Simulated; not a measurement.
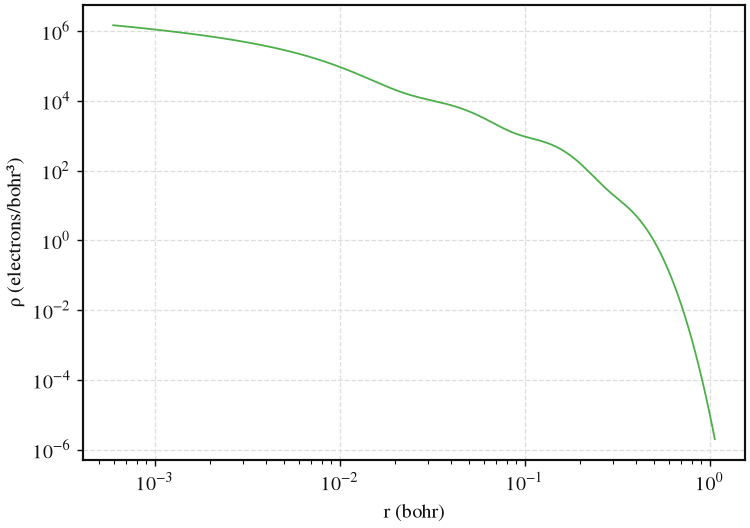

The Po⁵³⁺ ion in the configuration [Ar] 3d10 4s2 4p1. All numbers are computed, not measured: scalar-relativistic Kohn-Sham, SCAN, spin-unpolarised, spherical densities, finite nucleus (the in-house radial solver).

The plot shows the electron density ρ(r) on a logarithmic scale.

### Read the plot.

The density falls from 1.5×10⁶ electrons/bohr³ at the inner end (r = 0.00060 bohr) to 0.001 at r = 0.816 bohr, a common measure of the size of an atom or ion. The steps in the slope mark the shells; the radial density has its minima at 0.020 and 0.089 bohr.

Timing: the run behind this took 0.09 s of wall time on one thread (processor not recorded).
